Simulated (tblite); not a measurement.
CH$_{11}$PSi$_{3}$: geometry relaxation (part 1 of 2)

- system: CH$_{11}$PSi$_{3}$
- method: GFN2-xTB geometry optimisation, gas phase (tblite 0.8.0)

It belongs to a series of runs on one base structure; here: constitutional isomer.

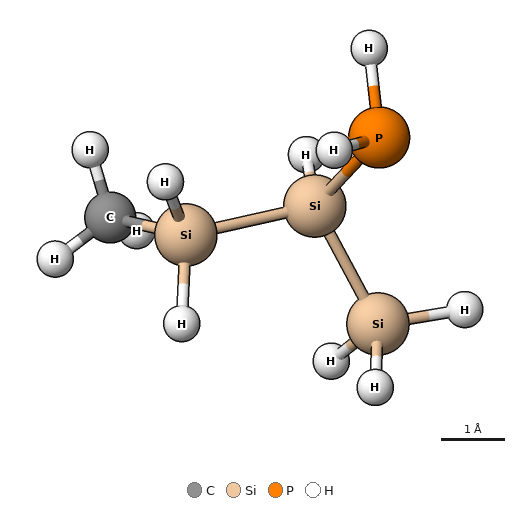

Figure 1. The starting structure (ball-and-stick view, seen at a tilt). Bond lengths as drawn: C–H 1.09 to 1.13 Å, C–Si 1.85 Å, H–P 1.46 Å, H–Si 1.46 to 1.49 Å, P–Si 2.20 Å and Si–Si 2.21 to 2.23 Å.

The input:
```
{"job": {"kind": "relax", "xc": "GFN2-xTB", "basis": "xTB"}, "charge": 0, "multiplicity": 1}
C     -2.363400    -0.907900    -0.273500
Si    -1.082500    -0.080900     0.778100
Si     0.673000     0.462900    -0.477500
Si     2.234100    -1.084600    -0.248200
P      1.331600     2.466300     0.133300
H     -3.026700    -0.095300    -0.692100
H     -1.933700    -1.487700    -1.096700
H     -2.959800    -1.572900     0.398900
H     -1.631900     1.121800     1.405400
H     -0.651500    -0.988300     1.885100
H      0.226500     0.437000    -1.894100
H      1.690000    -2.366200    -0.771700
H      3.445900    -0.750600    -1.001600
H      2.574100    -1.339200     1.172600
H      0.772600     2.777700     1.445900
H      0.694100     3.416900    -0.775200
```

The first line tells a small driver script what to run in tblite; the rest is the geometry in Å.

Launched with:
```bash
OMP_NUM_THREADS=1 python <driver script> task.json out
```

What the program printed:
```
step      E/eV     max force
  0    -418.66205    2.005
  1    -418.91595    1.450
  2    -419.11087    1.017
  3    -419.21198    1.003
  4    -419.33998    0.789
  5    -419.38205    0.535
  6    -419.41084    0.430
  7    -419.42944    0.399
  8    -419.44568    0.448
  9    -419.46843    0.412
 10    -419.48501    0.375
 11    -419.49978    0.295
 12    -419.51112    0.231
 13    -419.51810    0.172
 14    -419.52245    0.162
 15    -419.52551    0.149
 16    -419.52791    0.113
 17    -419.52979    0.091
 18    -419.53123    0.096
 19    -419.53256    0.122
 20    -419.53408    0.131
 21    -419.53578    0.115
 22    -419.53733    0.096
 23    -419.53858    0.119
 24    -419.53974    0.104
 25    -419.54082    0.096
 26    -419.54173    0.070
 27    -419.54262    0.110
 28    -419.54375    0.134
 29    -419.54534    0.131
 30    -419.54726    0.132
 31    -419.54898    0.104
 32    -419.55022    0.122
 33    -419.55127    0.107
 34    -419.55241    0.095
 35    -419.55376    0.126
 36    -419.55538    0.117
 37    -419.55724    0.145
 38    -419.55914    0.145
 39    -419.56075    0.104
 40    -419.56182    0.079
 41    -419.56261    0.094
 42    -419.56361    0.120
 43    -419.56512    0.141
 44    -419.56699    0.140
 45    -419.56861    0.104
 46    -419.56962    0.072
 47    -419.57028    0.089
 48    -419.57113    0.136
 49    -419.57249    0.149
 50    -419.57645    0.194
 51    -419.57972    0.138
 52    -419.58272    0.135
 53    -419.58107    0.307
 54    -419.58625    0.088
 55    -419.58726    0.071
 56    -419.58866    0.131
 57    -419.58982    0.072
 58    -419.59193    0.083
 59    -419.59350    0.103
 60    -419.59450    0.078
 61    -419.59538    0.077
 62    -419.59605    0.088
 63    -419.59673    0.076
 64    -419.59729    0.078
 65    -419.59790    0.058
 66    -419.59852    0.059
 67    -419.59913    0.054
 68    -419.59964    0.040
 69    -419.60006    0.051
 70    -419.60042    0.045
 71    -419.60069    0.042
 72    -419.60091    0.039
 73    -419.60112    0.035
 74    -419.60138    0.043
 75    -419.60168    0.050
 76    -419.60203    0.044
 77    -419.60237    0.034
 78    -419.60265    0.037
 79    -419.60289    0.033
 80    -419.60317    0.034
 81    -419.60348    0.059
 82    -419.60386    0.039
 83    -419.60431    0.038
 84    -419.60466    0.026
 85    -419.60479    0.020
 86    -419.60487    0.023
 87    -419.60494    0.026
 88    -419.60507    0.037
 89    -419.60526    0.036
 90    -419.60547    0.040
 91    -419.60561    0.022
 92    -419.60566    0.015
 93    -419.60569    0.014
 94    -419.60574    0.017
 95    -419.60582    0.025
 96    -419.60594    0.033
 97    -419.60606    0.024
 98    -419.60613    0.021
 99    -419.60619    0.021
100    -419.60627    0.033
101    -419.60640    0.043
102    -419.60654    0.036
103    -419.60664    0.025
104    -419.60670    0.023
105    -419.60675    0.024
106    -419.60683    0.032
107    -419.60692    0.026
108    -419.60699    0.026
109    -419.60706    0.029
110    -419.60716    0.033
111    -419.60735    0.053
112    -419.60760    0.055
113    -419.60781    0.031
114    -419.60792    0.024
115    -419.60800    0.021
116    -419.60811    0.040
117    -419.60835    0.060
118    -419.60873    0.067
119    -419.60909    0.047
120    -419.60928    0.026
121    -419.60937    0.030
122    -419.60946    0.030
123    -419.60965    0.040
124    -419.60996    0.052
125    -419.61042    0.052
126    -419.61090    0.034
127    -419.61116    0.033
128    -419.61134    0.039
129    -419.61148    0.038
130    -419.61168    0.032
131    -419.61197    0.046
132    -419.61217    0.053
133    -419.61243    0.046
134    -419.61267    0.048
135    -419.61299    0.047
136    -419.61339    0.058
137    -419.61387    0.076
138    -419.61443    0.051
139    -419.61505    0.055
140    -419.61531    0.043
141    -419.61592    0.051
142    -419.61647    0.083
143    -419.61689    0.068
144    -419.61750    0.079
145    -419.61792    0.063
146    -419.61823    0.043
147    -419.61832    0.031
148    -419.61843    0.021
149    -419.61861    0.032
150    -419.61870    0.040
151    -419.61884    0.038
152    -419.61909    0.037
153    -419.61940    0.037
154    -419.61966    0.029
155    -419.61983    0.066
156    -419.62007    0.032
157    -419.62025    0.021
158    -419.62038    0.022
159    -419.62049    0.023
160    -419.62062    0.024
161    -419.62080    0.028
162    -419.62101    0.036
163    -419.62125    0.037
164    -419.62147    0.038
165    -419.62168    0.036
166    -419.62190    0.036
167    -419.62216    0.040
168    -419.62249    0.050
169    -419.62282    0.067
170    -419.62309    0.041
171    -419.62330    0.065
172    -419.62349    0.031
173    -419.62362    0.017
174    -419.62369    0.019
175    -419.62379    0.025
176    -419.62391    0.034
177    -419.62409    0.035
178    -419.62427    0.026
179    -419.62441    0.024
180    -419.62452    0.027
181    -419.62463    0.035
182    -419.62476    0.032
183    -419.62490    0.023
184    -419.62504    0.027
185    -419.62513    0.025
186    -419.62528    0.029
187    -419.62543    0.035
188    -419.62560    0.033
189    -419.62577    0.037
190    -419.62593    0.033
191    -419.62607    0.032
192    -419.62621    0.041
193    -419.62637    0.046
194    -419.62661    0.059
195    -419.62693    0.060
196    -419.62723    0.056
197    -419.62740    0.038
198    -419.62751    0.019
199    -419.62756    0.020
200    -419.62763    0.027
201    -419.62771    0.029
202    -419.62780    0.025
203    -419.62785    0.013
204    -419.62787    0.012
205    -419.62788    0.008
```

Trajectory as extended XYZ (Å, eV, eV/Å), 14 of the 206 frames kept, from step=0 to step=205:
```
16
Properties=species:S:1:pos:R:3:forces:R:3 step=0 energy=-418.66205
C    -2.3634   -0.9079   -0.2735   -1.5080  -0.0430  -0.1090
Si   -1.0825   -0.0809    0.7781   -0.2070  -0.1400   1.5260
Si    0.6730    0.4629   -0.4775   -0.8620   0.9040  -1.0300
Si    2.2341   -1.0846   -0.2482    1.3810  -1.3910   0.2220
P     1.3316    2.4663    0.1333    0.9560   1.7580   0.1300
H    -3.0267   -0.0953   -0.6921    0.4930  -1.1710   0.2950
H    -1.9337   -1.4877   -1.0967   -0.3100   0.1490   0.3060
H    -2.9598   -1.5729    0.3989    0.2180   0.5010  -0.9560
H    -1.6319    1.1218    1.4054   -0.2170  -0.0010   0.1960
H    -0.6515   -0.9883    1.8851   -0.1970   0.2310  -0.2150
H     0.2265    0.4370   -1.8941    0.1280   0.2990   0.0440
H     1.6900   -2.3662   -0.7717    0.2190   0.2800   0.1200
H     3.4459   -0.7506   -1.0016    0.0710  -0.1810   0.0960
H     2.5741   -1.3392    1.1726    0.0150   0.0330  -0.3380
H     0.7726    2.7777    1.4459   -0.1910  -0.2870  -1.4340
H     0.6941    3.4169   -0.7752    0.0120  -0.9420   1.1470
16
Properties=species:S:1:pos:R:3:forces:R:3 step=16 energy=-419.52791
C    -2.4508   -0.9065   -0.2381    0.0180   0.0120   0.0140
Si   -1.1718   -0.0242    0.8566   -0.0130  -0.0110   0.0230
Si    0.6773    0.5305   -0.4666    0.0310   0.0280  -0.0680
Si    2.3358   -1.0966   -0.2787    0.0740  -0.0850   0.0110
P     1.5279    2.5593    0.0574   -0.0130  -0.0280   0.0010
H    -3.1019   -0.1909   -0.7317   -0.0090  -0.0370  -0.0290
H    -1.9445   -1.4820   -1.0089   -0.0590  -0.0180   0.0060
H    -3.0770   -1.5897    0.3274    0.0030   0.0420   0.0050
H    -1.8086    1.0933    1.5702   -0.0600   0.0010  -0.0180
H    -0.7276   -0.9541    1.9083   -0.0220  -0.0060   0.0000
H     0.2961    0.6984   -1.8902    0.0060  -0.0130   0.0350
H     1.7817   -2.3616   -0.7843    0.0480   0.0760   0.0030
H     3.6047   -0.8780   -0.9826   -0.0740  -0.0010   0.0390
H     2.6651   -1.3478    1.1321    0.0130   0.0310  -0.0810
H     0.7655    2.6678    1.2037    0.0590   0.0870  -0.0040
H     0.6206    3.2909   -0.6858   -0.0030  -0.0780   0.0640
16
Properties=species:S:1:pos:R:3:forces:R:3 step=32 energy=-419.55022
C    -2.4910   -0.9208   -0.2401    0.0120   0.0210   0.0040
Si   -1.2128   -0.0172    0.8402    0.0320  -0.0040   0.0090
Si    0.6991    0.5224   -0.4199   -0.1110   0.0350  -0.0370
Si    2.3749   -1.0875   -0.2934    0.0160  -0.0060   0.0230
P     1.5733    2.5601    0.0354   -0.0450  -0.0670  -0.0230
H    -3.1095   -0.2127   -0.7837   -0.0060  -0.0300  -0.0380
H    -2.0067   -1.5648   -0.9687   -0.0050   0.0000   0.0150
H    -3.1510   -1.5407    0.3596    0.0040   0.0280  -0.0080
H    -1.9142    1.0906    1.5124    0.0300  -0.0010  -0.0130
H    -0.7922   -0.9401    1.9077   -0.0200   0.0100   0.0260
H     0.3140    0.6827   -1.8440    0.0120   0.0070   0.0180
H     1.8455   -2.3514   -0.8111    0.0010  -0.0020  -0.0160
H     3.6205   -0.8262   -1.0135    0.0110   0.0140  -0.0100
H     2.7324   -1.3376    1.1035    0.0450  -0.0180   0.0350
H     0.9333    2.7239    1.2498    0.0190  -0.0210  -0.0430
H     0.5770    3.2283   -0.6457    0.0050   0.0350   0.0580
16
Properties=species:S:1:pos:R:3:forces:R:3 step=47 energy=-419.57028
C    -2.5348   -0.9399   -0.2420   -0.0180  -0.0080  -0.0400
Si   -1.2674   -0.0091    0.8289    0.0100  -0.0030   0.0120
Si    0.6647    0.4949   -0.4162    0.0070  -0.0780   0.0070
Si    2.4109   -1.0597   -0.2814   -0.0140   0.0510  -0.0300
P     1.5868    2.5212   -0.0414   -0.0690   0.0300   0.0470
H    -3.0620   -0.2627   -0.9084    0.0180  -0.0140  -0.0120
H    -2.0531   -1.6950   -0.8586    0.0060   0.0260   0.0340
H    -3.2820   -1.4446    0.3653    0.0420   0.0450   0.0000
H    -1.9482    1.1467    1.4334   -0.0200   0.0300  -0.0150
H    -0.9300   -0.8880    1.9612    0.0430   0.0030  -0.0040
H     0.2985    0.6254   -1.8495    0.0040   0.0020   0.0380
H     1.9360   -2.3312   -0.8318    0.0030  -0.0200   0.0030
H     3.6058   -0.6866   -1.0388    0.0160  -0.0040  -0.0280
H     2.8800   -1.3461    1.0773   -0.0610   0.0300   0.0160
H     1.1847    2.6308    1.2783    0.0190  -0.0390  -0.0700
H     0.5026    3.2527   -0.4875    0.0140  -0.0510   0.0430
16
Properties=species:S:1:pos:R:3:forces:R:3 step=63 energy=-419.59673
C    -2.5365   -0.9287   -0.2422   -0.0060  -0.0230  -0.0310
Si   -1.3001    0.0447    0.8218   -0.0130   0.0010  -0.0090
Si    0.6291    0.4329   -0.4568   -0.0010   0.0060   0.0200
Si    2.4434   -1.0281   -0.3224   -0.0090   0.0070  -0.0400
P     1.5254    2.4666   -0.0955   -0.0550   0.0520   0.0040
H    -2.9062   -0.3316   -1.0722    0.0160  -0.0280   0.0300
H    -2.0588   -1.8112   -0.6610   -0.0480   0.0100   0.0080
H    -3.3957   -1.2589    0.3351    0.0310   0.0140  -0.0190
H    -1.9799    1.2506    1.3252    0.0100  -0.0020  -0.0100
H    -0.9963   -0.7674    2.0103    0.0180   0.0020   0.0240
H     0.2278    0.5519   -1.8767    0.0040   0.0140  -0.0300
H     2.0712   -2.3407   -0.8560   -0.0040  -0.0130   0.0360
H     3.6099   -0.5839   -1.0883    0.0130  -0.0120   0.0280
H     2.8816   -1.2223    1.0636    0.0010  -0.0200  -0.0220
H     1.4487    2.3820    1.2817   -0.0050   0.0150  -0.0280
H     0.3289    3.1530   -0.1781    0.0480  -0.0230   0.0390
16
Properties=species:S:1:pos:R:3:forces:R:3 step=79 energy=-419.60289
C    -2.5417   -0.9452   -0.2404   -0.0010  -0.0080   0.0010
Si   -1.2968    0.0459    0.7980   -0.0210   0.0110  -0.0100
Si    0.6314    0.4347   -0.4847   -0.0110   0.0210   0.0140
Si    2.4536   -1.0215   -0.3422   -0.0190   0.0260  -0.0080
P     1.4743    2.4924   -0.1140    0.0110  -0.0030   0.0200
H    -2.8465   -0.3848   -1.1201    0.0050  -0.0310   0.0010
H    -2.1113   -1.8833   -0.5788    0.0030   0.0090  -0.0070
H    -3.4384   -1.1815    0.3243    0.0060   0.0050   0.0090
H    -1.9854    1.2669    1.2504    0.0110   0.0170  -0.0030
H    -1.0001   -0.7066    2.0271    0.0150  -0.0220  -0.0030
H     0.2263    0.5659   -1.9038    0.0110  -0.0070  -0.0110
H     2.0875   -2.3496   -0.8425    0.0010   0.0240   0.0000
H     3.6326   -0.5802   -1.0914   -0.0170  -0.0270   0.0080
H     2.8815   -1.2024    1.0484    0.0030  -0.0050   0.0050
H     1.5702    2.3335    1.2540    0.0220  -0.0120   0.0010
H     0.2551    3.1249    0.0043   -0.0190   0.0020  -0.0160
```

The GFN2-xTB geometry optimisation behind this (16 atoms in its input) needed 1.7 s (wall time) on one thread of Arm Neoverse V1, with a peak memory of 0.18 GiB. The host was shared with other jobs, which can slow a run.
